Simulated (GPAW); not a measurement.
# 1T-SnSTe monolayer: simulated STM images

Aim: Tersoff-Hamann images of 1T-SnSTe monolayer at several biases.

Method: GPAW, PAW setups; layer in a repeated cell with vacuum, relaxation of atoms and in-plane cell, in the first sound run; inputs show where later runs differ, in GPAW 26.7.0.

## Step 1: The starting structure

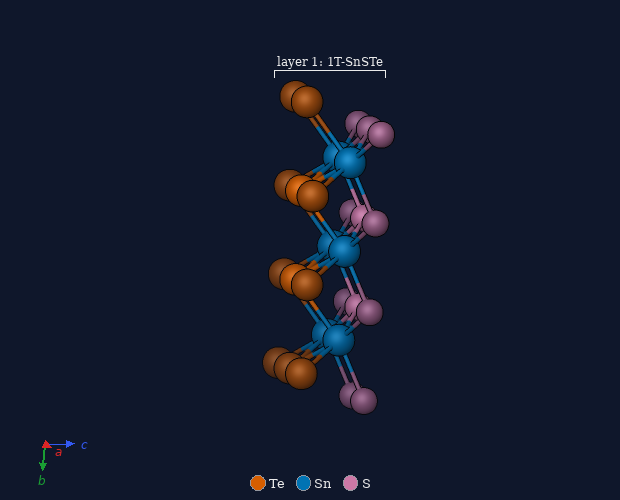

The starting structure, seen from the side, with the c axis across the page (tellurium orange, tin blue, sulfur pink). 1×2×1 cells are drawn. Some periodic images of atoms are drawn too.

The cell holds 3 atoms: 1 Te, 1 Sn and 1 S. Its edges and angles: a = 3.742 Å, b = 3.742 Å, c = 18.430 Å, α = 90.0°, β = 90.0°, γ = 120.0°. Vacuum lies along c.

## Step 2: Relaxation

Forces are removed first; all later runs use this geometry.

run.py

```python
import json
import numpy as np
from ase import Atoms
from ase.filters import FrechetCellFilter
from ase.optimize import BFGS
from gpaw import GPAW, PW

slab = Atoms(
    ['Te', 'Sn', 'S'],
    positions=[
        [1.87114, 1.08030, 8.00000],
        [0.00000, 0.00000, 9.53610],
        [-0.00000, 2.16060, 10.43052]],
    cell=[[3.74228, 0.0, 0.0], [-1.87114, 3.24091, 0.0], [0.0, 0.0, 18.4305]],
    pbc=[True, True, True])

slab.calc = GPAW(mode=PW(600), xc='PBE', kpts={'size': (9, 9, 1), 'gamma': True},
                 occupations={'name': 'fermi-dirac', 'width': 0.05}, nbands='200%',
                 convergence={'density': 1e-05}, maxiter=200,
                 symmetry={'tolerance': 1e-3}, txt='slab.txt')
result = {}
# The in-plane cell is free; stress needs a cell that repeats along all three vectors
path = []
opt = BFGS(FrechetCellFilter(slab, mask=[1, 1, 0, 0, 0, 1]), maxstep=0.2)
opt.attach(lambda: path.append((slab.get_potential_energy(), slab.positions.tolist(), slab.get_forces().tolist())))
result['relaxed'] = bool(opt.run(fmax=0.02, steps=45))
result['path'] = path
result['cell'] = slab.cell.tolist()
print('in-plane lattice', slab.cell.cellpar().round(4)[[0, 1, 5]])
energy = slab.get_potential_energy()
fermi = slab.calc.get_fermi_level()
v = slab.calc.get_electrostatic_potential().mean((0, 1)) - fermi
n = slab.calc.get_pseudo_density().mean((0, 1))
L = slab.cell[2, 2]
z = np.arange(len(v)) * L / len(v)
low, high = slab.positions[:, 2].min(), slab.positions[:, 2].max()
below, above = np.interp([low - 5.8, high + 5.8], z, v)
slopes = [np.interp(x, z, np.gradient(v, z)) for x in (low - 5.8, high + 5.8)]
eps = np.array([[slab.calc.get_eigenvalues(k, s) for k in range(len(slab.calc.get_ibz_k_points()))]
                for s in range(slab.calc.get_number_of_spins())]) - fermi
top, bottom = eps[eps < 0].max(), eps[eps > 0].min()
dipole = slab.get_dipole_moment()[2]
print(f'energy {energy:.4f} eV, Fermi level {fermi:.4f} eV, dipole {dipole:.5f} e A')
print(f'potential 5.8 A off the faces, from the Fermi level: lower {below:.4f} eV, upper {above:.4f} eV')
print(f'slope of the potential there: lower {slopes[0]:.5f}, upper {slopes[1]:.5f} eV/A')
print(f'nearest levels on the mesh: {top:.4f} and {bottom:.4f} eV')
print('magnetic moment', round(slab.get_magnetic_moment(), 3))
result.update(energy=energy, fermi=fermi, dipole=dipole, below=below, above=above, slopes=slopes, edges=[top, bottom],
              z=z.tolist(), v=v.tolist(), n=n.tolist(), positions=slab.positions.tolist(),
              forces=slab.get_forces(apply_constraint=False).tolist(), moments=slab.get_magnetic_moments().tolist())
json.dump(result, open('result.json', 'w'))
```

On the command line:

```
> OMP_NUM_THREADS=1 OPENBLAS_NUM_THREADS=1 python run.py
```

The program printed:

```text
Step          Energy          fmax
BFGS:    0       -9.126367        5.613366
BFGS:    1      -10.440293        3.920552
BFGS:    2      -11.531922        1.581487
BFGS:    3      -11.674278        0.765818
BFGS:    4      -11.701943        0.462992
BFGS:    5      -11.718093        0.540238
BFGS:    6      -11.748849        0.543072
BFGS:    7      -11.779150        0.510885
BFGS:    8      -11.807724        0.597578
BFGS:    9      -11.820082        0.384041
BFGS:   10      -11.823953        0.198223
BFGS:   11      -11.826720        0.066272
BFGS:   12      -11.827176        0.018436
in-plane lattice [  3.8831   3.8831 120.    ]
energy -11.8238 eV, Fermi level -1.4519 eV, dipole -0.07194 e A
potential 5.8 A off the faces, from the Fermi level: lower 5.0556 eV, upper 5.2451 eV
slope of the potential there: lower -0.05387, upper -0.05394 eV/A
nearest levels on the mesh: -0.2228 and 0.0396 eV
magnetic moment 0.0
```

It took 19 min on 1 thread of Arm Neoverse N1, shared host; peak memory 0.41 GiB.

Numbers from this step:

* dipole along the normal: -0.07194 e·Å
* levels nearest the Fermi level on the mesh: -0.2228, 0.03959 eV from the Fermi level

Electrostatic potential energy of an electron (without an applied field's), less the Fermi level, planar mean against z:

```tsv
z (Å)	electrostatic potential energy of an electron (without an applied field's), less the Fermi level, planar mean (eV)
0	5.15
1	5.10
2	5.04
3	4.99
4	4.93
5	4.85
6	4.19
7	-4.67
8	-9.61
9	-7.45
10	-7.46
11	-10.9
12	4.29
13	5.39
14	5.39
15	5.34
16	5.28
17	5.23
18	5.18
```

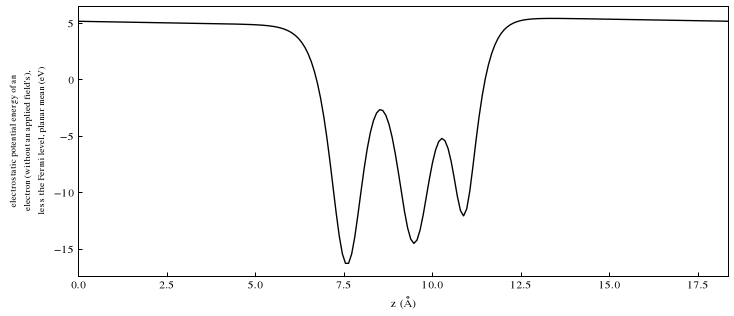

Electrostatic potential energy of an electron (without an applied field's), less the Fermi level, planar mean against z.

Table of pseudo valence density, planar mean by z:

```tsv
z (Å)	pseudo valence density, planar mean (e/Å³)
4	9.8e-5
5	0.00171
6	0.0284
7	0.243
8	0.266
9	0.460
10	0.462
11	0.281
12	0.0640
13	0.00288
14	1.4e-4
15	7.1e-6
```

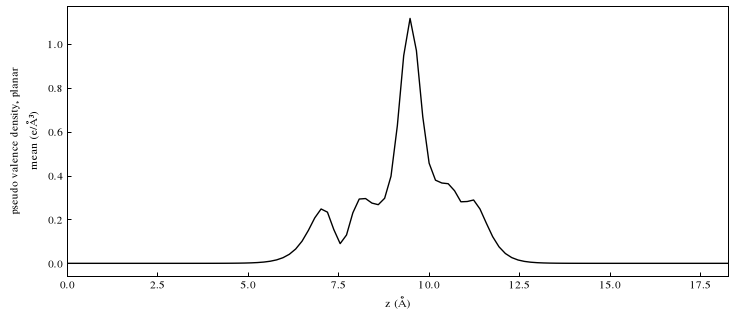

Pseudo valence density, planar mean against z.

The relaxation lowered the energy of the cell by 2.70 eV (energies extrapolated to zero smearing; the optimiser's log prints free energies). The largest force left on a free atom is 0.018 eV/Å.

## Step 3: Plane waves, PBE

With the geometry fixed, the planar mean of the potential gives the vacuum level on each side.

This step: GPAW, PAW setups; slab in vacuum (GPAW 26.7.0).

The cell differs from the one that the last finished run ended in (c 18.430 → 19.316 Å).

run.py

```python
import json
import numpy as np
from ase import Atoms
from ase.dft.stm import STM
from gpaw import GPAW, PW

slab = Atoms(
    ['Te', 'Sn', 'S'],
    positions=[
        [1.94155, 1.12095, 8.00000],
        [-0.00000, 0.00000, 9.89546],
        [-0.00000, 2.24190, 11.31573]],
    cell=[[3.8831, -0.0, 0.0], [-1.94155, 3.36287, 0.0], [0.0, 0.0, 19.3157]],
    pbc=[True, True, False])

slab.calc = GPAW(mode=PW(400), xc='PBE', kpts={'size': (9, 9, 1), 'gamma': True},
                 occupations={'name': 'fermi-dirac', 'width': 0.05}, nbands='200%',
                 convergence={'density': 1e-05}, maxiter=200,
                 poissonsolver={'dipolelayer': 'xy'},
                 symmetry={'tolerance': 1e-3}, txt='slab.txt')
result = {}
energy = slab.get_potential_energy()
fermi = slab.calc.get_fermi_level()
v = slab.calc.get_electrostatic_potential().mean((0, 1)) - fermi
n = slab.calc.get_pseudo_density().mean((0, 1))
L = slab.cell[2, 2]
z = np.arange(len(v)) * L / len(v)
low, high = slab.positions[:, 2].min(), slab.positions[:, 2].max()
below, above = np.interp([low - 5.8, high + 5.8], z, v)
slopes = [np.interp(x, z, np.gradient(v, z)) for x in (low - 5.8, high + 5.8)]
eps = np.array([[slab.calc.get_eigenvalues(k, s) for k in range(len(slab.calc.get_ibz_k_points()))]
                for s in range(slab.calc.get_number_of_spins())]) - fermi
top, bottom = eps[eps < 0].max(), eps[eps > 0].min()
dipole = slab.get_dipole_moment()[2]
print(f'energy {energy:.4f} eV, Fermi level {fermi:.4f} eV, dipole {dipole:.5f} e A')
print(f'potential 5.8 A off the faces, from the Fermi level: lower {below:.4f} eV, upper {above:.4f} eV')
print(f'slope of the potential there: lower {slopes[0]:.5f}, upper {slopes[1]:.5f} eV/A')
print(f'nearest levels on the mesh: {top:.4f} and {bottom:.4f} eV')
print('magnetic moment', round(slab.get_magnetic_moment(), 3))
result.update(energy=energy, fermi=fermi, dipole=dipole, below=below, above=above, slopes=slopes, edges=[top, bottom],
              z=z.tolist(), v=v.tolist(), n=n.tolist(), positions=slab.positions.tolist(),
              forces=slab.get_forces(apply_constraint=False).tolist(), moments=slab.get_magnetic_moments().tolist())

# Images need the states of the whole zone, up to time reversal
slab.calc = slab.calc.fixed_density(symmetry={'point_group': False}, txt='states.txt', nbands='260%',
                                    convergence={'bands': 'CBM+0.8'})
stm = STM(slab)
result['stm'] = []
for bias in [-0.5, 0.5]:
    height = high + 3.5
    current = stm.get_averaged_current(bias, height)
    x, y, h = stm.scan(bias, current)
    i, f = divmod(height / L * stm.ldos.shape[2], 1)
    I = abs((1 - f) * stm.ldos[:, :, int(i)] + f * stm.ldos[:, :, int(i) + 1])
    print(f'bias {bias} V: mean current at 3.5 A {current:.4e}, corrugation {np.ptp(h):.4f} A')
    result['stm'].append(dict(bias=bias, current=current, h=(h - high).tolist(), I=I.tolist()))
json.dump(result, open('result.json', 'w'))
```

The program printed:

```text
energy -11.6730 eV, Fermi level -1.6311 eV, dipole -0.05068 e A
potential 5.8 A off the faces, from the Fermi level: lower 4.8150 eV, upper 5.5128 eV
slope of the potential there: lower -0.00001, upper 0.00000 eV/A
nearest levels on the mesh: -0.2230 and 0.0396 eV
magnetic moment 0.0
bias -0.5 V: mean current at 3.5 A 8.6873e-07, corrugation 0.3426 A
bias 0.5 V: mean current at 3.5 A 2.6876e-06, corrugation 0.3285 A
```

Wall time 2.8 min (1 thread); peak memory 0.39 GiB.

Numbers from this step:

* dipole along the normal: -0.05068 e·Å
* levels nearest the Fermi level on the mesh: -0.2230, 0.03962 eV from the Fermi level
* upper work function: 5.513 eV
* lower work function: 4.815 eV
* corrugation -0.5: 0.3426 Å
* corrugation 0.5: 0.3285 Å

Table of electrostatic potential energy of an electron (without an applied field's), less the Fermi level, planar mean by z:

```tsv
z (Å)	electrostatic potential energy of an electron (without an applied field's), less the Fermi level, planar mean (eV)
0	5.16
1	4.82
2	4.82
3	4.82
4	4.81
5	4.80
6	4.61
7	1.52
8	-16.2
9	-2.74
10	-14.0
11	-8.18
12	1.29
13	5.32
14	5.50
15	5.51
16	5.51
17	5.51
18	5.51
19	5.45
```

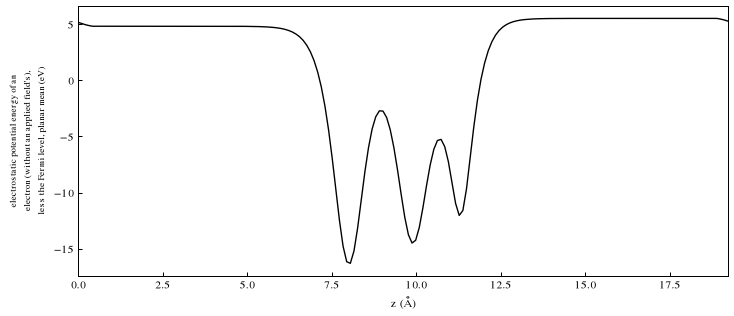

Electrostatic potential energy of an electron (without an applied field's), less the Fermi level, planar mean against z.

The pseudo valence density, planar mean by z:

```tsv
z (Å)	pseudo valence density, planar mean (e/Å³)
4	3.3e-5
5	5.5e-4
6	0.00888
7	0.127
8	0.105
9	0.268
10	1.01
11	0.352
12	0.183
13	0.0108
14	4.8e-4
15	2.4e-5
```

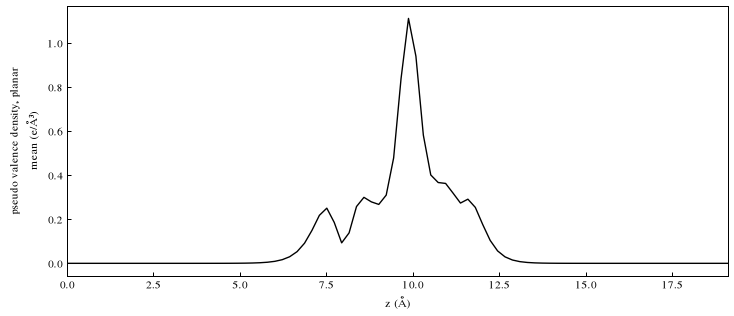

Pseudo valence density, planar mean, plotted against z.

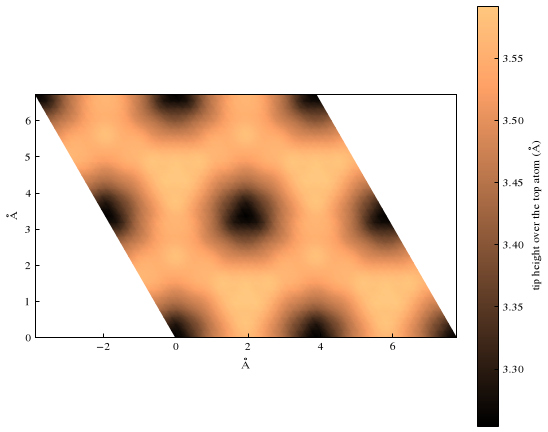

Tip height over the top atom over a1 and a2. Sample bias -0.5 V, constant current at the mean current 3.5 Å over the top atom. The cell is repeated, with its origin at the lower left corner.

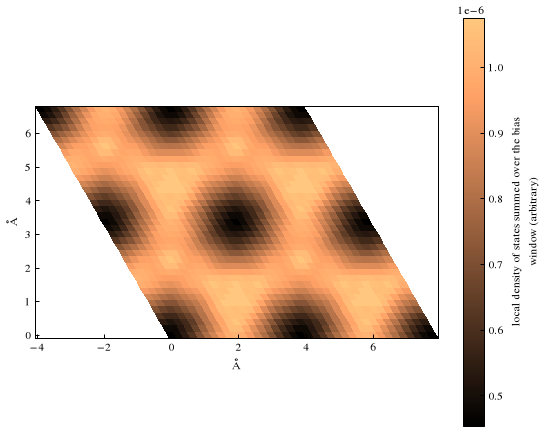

Local density of states summed over the bias window over a1 and a2. Sample bias -0.5 V, constant height 3.5 Å over the top atom. The cell is repeated, with its origin at the lower left corner.

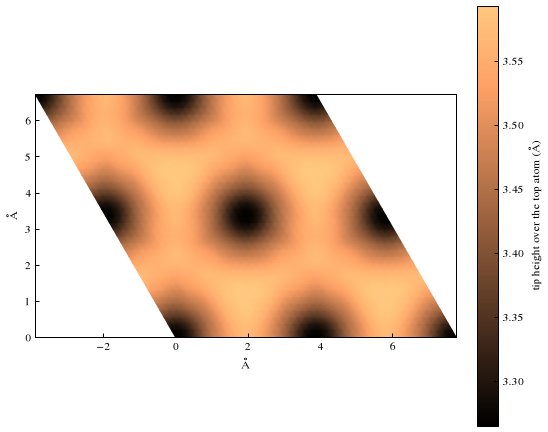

Tip height over the top atom over a1 and a2. Sample bias 0.5 V, constant current at the mean current 3.5 Å over the top atom. The cell is repeated, with its origin at the lower left corner.

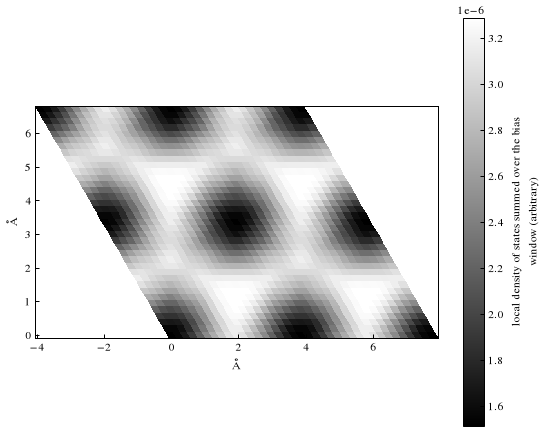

Local density of states summed over the bias window over a1 and a2. Sample bias 0.5 V, constant height 3.5 Å over the top atom. The cell is repeated, with its origin at the lower left corner.

The potential is flat to 1.3e-5 eV/Å where it is read, so the vacuum is wide enough.

## Step 4: A changed run

One more run, with changed settings.

Edit run.py of step 3 so:

```diff
@@ -3,4 +3,3 @@
 from ase import Atoms
-from ase.dft.stm import STM
-from gpaw import GPAW, PW
+from gpaw import GPAW
 
@@ -15,5 +14,5 @@
 
-slab.calc = GPAW(mode=PW(400), xc='PBE', kpts={'size': (9, 9, 1), 'gamma': True},
+slab.calc = GPAW(mode='fd', h=0.4, xc='PBE', kpts={'size': (9, 9, 1), 'gamma': True},
                  occupations={'name': 'fermi-dirac', 'width': 0.05}, nbands='200%',
-                 convergence={'density': 1e-05}, maxiter=200,
+                 convergence={'density': 1e-05}, maxiter=100,
                  poissonsolver={'dipolelayer': 'xy'},
@@ -42,16 +41,2 @@
               forces=slab.get_forces(apply_constraint=False).tolist(), moments=slab.get_magnetic_moments().tolist())
-
-# Images need the states of the whole zone, up to time reversal
-slab.calc = slab.calc.fixed_density(symmetry={'point_group': False}, txt='states.txt', nbands='260%',
-                                    convergence={'bands': 'CBM+0.8'})
-stm = STM(slab)
-result['stm'] = []
-for bias in [-0.5, 0.5]:
-    height = high + 3.5
-    current = stm.get_averaged_current(bias, height)
-    x, y, h = stm.scan(bias, current)
-    i, f = divmod(height / L * stm.ldos.shape[2], 1)
-    I = abs((1 - f) * stm.ldos[:, :, int(i)] + f * stm.ldos[:, :, int(i) + 1])
-    print(f'bias {bias} V: mean current at 3.5 A {current:.4e}, corrugation {np.ptp(h):.4f} A')
-    result['stm'].append(dict(bias=bias, current=current, h=(h - high).tolist(), I=I.tolist()))
 json.dump(result, open('result.json', 'w'))
```

The program printed:

```text
energy -9.3813 eV, Fermi level -5.3129 eV, dipole -0.05377 e A
potential 5.8 A off the faces, from the Fermi level: lower 4.9406 eV, upper 5.6851 eV
slope of the potential there: lower -0.00001, upper 0.00000 eV/A
nearest levels on the mesh: -0.1025 and 0.0142 eV
magnetic moment 0.0
```

Run time: 19 s. Hardware: 1 thread; peak memory 0.14 GiB.

The run finished. A setting was moved off its sound value on purpose, so it serves as a test and not as the result.

The fault put into the input: a grid far too coarse (mode = "fd" and h = 0.4).

Side by side:

```tsv
quantity	this run	sound run	difference
dipole along the normal (e·Å)	-0.053775	-0.050679	-0.00310
upper work function (eV)	5.6851	5.5128	0.172
lower work function (eV)	4.9406	4.8150	0.126
```

The two runs differ clearly in the dipole along the normal: -0.0538 e·Å against -0.0507 e·Å.

## Step 5: Results

| Property | Result |
| --- | --- |
| work function, upper and lower face | 5.513 and 4.815 eV |
| dipole along the normal | -0.0507 e Å |
| corrugation at -0.5 V | 0.343 Å |
| corrugation at 0.5 V | 0.329 Å |

What this shows: The tip height varies by 0.33 to 0.34 Å over the cell, much the same at every bias tried. Negative sample bias images filled states, positive bias empty ones. The two faces differ by 0.70 eV, the step that the slab's dipole makes (e p/(ε0 A) gives 0.70 eV), so the dipole layer is needed. The images are of Tersoff-Hamann type: an s-wave tip, no tip-sample forces, heights closer than in a microscope. The starting lattice was a guess from atomic radii; the relaxation moved it by 4 %. The relaxation of atoms and cell ran in a fully periodic cell without the dipole layer, so the atoms of this polar layer felt a small spurious field. The layer's cell and atoms come from the relaxation; spin-orbit coupling and temperature are left out.

[Logs are printed without paths, hosts, clocks, repeated set-up lines and the standing remarks that a program may print on its own settings, such as how far it seeks lower states.]

[Hosts, paths, dates, database ids (printed as entryN), source tags and the programs' standing remarks are cut or masked in the printed files.]
